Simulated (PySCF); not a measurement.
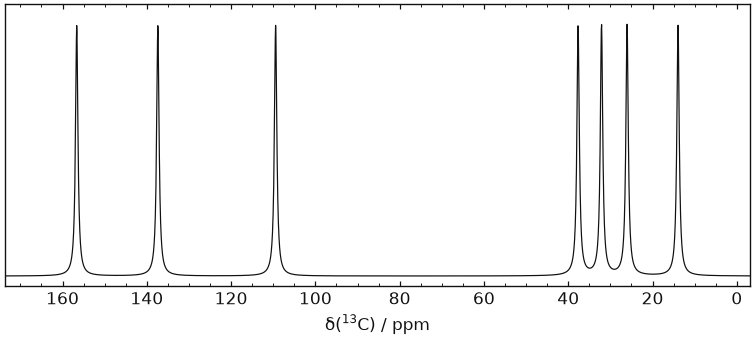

GIAO shifts, ωB97X-D/pcSseg-1 in PySCF 2.14.0, at a PBE0-D3(BJ)/def2-SVP geometry (no frequency check), against TMS for ¹³C computed at the same level. Gas phase, fully decoupled, line heights follow the number of nuclei, widths are arbitrary (no quadrupolar broadening); values of one conformer, averaged over nuclei that symmetry, rotation about single bonds or inversion at nitrogen exchange, these motions taken as fast; other conformers aren't averaged in.

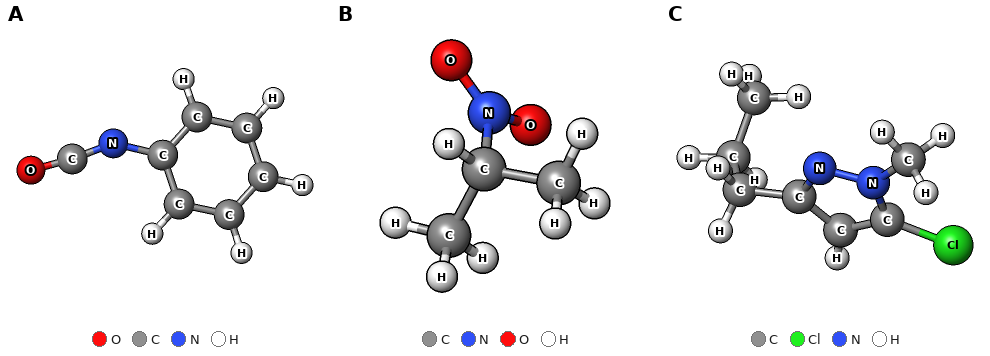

Which molecule was computed? The candidates are drawn in the second picture.

Structure C, C₇H₁₁ClN₂, SMILES CCCc1cc(Cl)n(C)n1. Its ¹³C signals: 156.6 (1 C), 137.4 (1 C), 109.4 (1 C), 37.7 (1 C), 32.1 (1 C), 26.0 (1 C), 13.9 (1 C) ppm.

Timing: 3 timed runs behind this (wB97X-D/pcSseg-1 NMR shielding; inputs of 13 to 21 atoms) took 19 to 69 s of wall time each, on one thread of Arm Neoverse V1. The hosts were shared with other jobs.
